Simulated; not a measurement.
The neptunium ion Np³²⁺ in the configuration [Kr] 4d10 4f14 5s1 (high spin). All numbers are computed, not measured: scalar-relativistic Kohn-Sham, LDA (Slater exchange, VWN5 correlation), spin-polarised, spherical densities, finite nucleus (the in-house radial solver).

```
Z 93
configuration [Kr] 4d10 4f14 5s1 5p0 6s0
relativity scalar-relativistic
functional lda,vwn5
spin polarised
nucleus finite rms 5.7436 fm
c 137.035999084
```

Wanted: the radial spin density.

The curve integrates to 1 unpaired electron, held by 5s (+1). Its largest value, 2.66 electrons/bohr, lies near r = 0.59 bohr. Regions of the opposite sign are negligible.

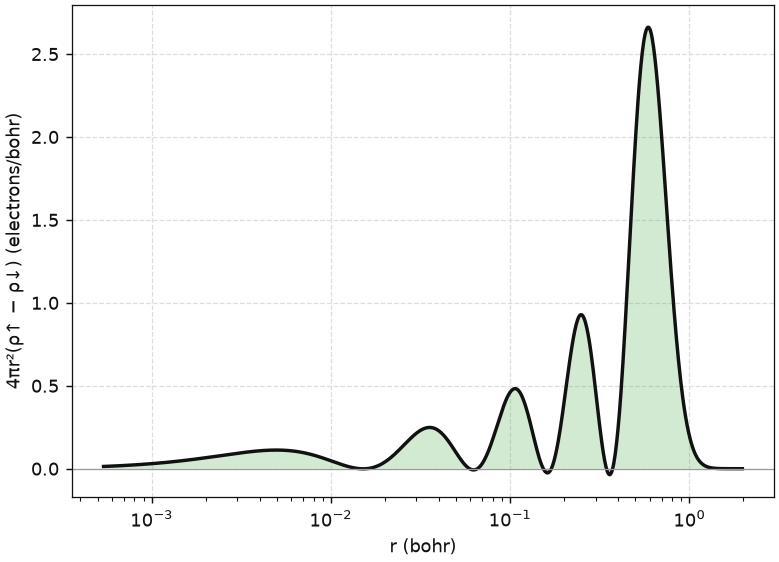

Run time: the run behind this took 0.24 s (wall time) on one thread (processor not recorded).
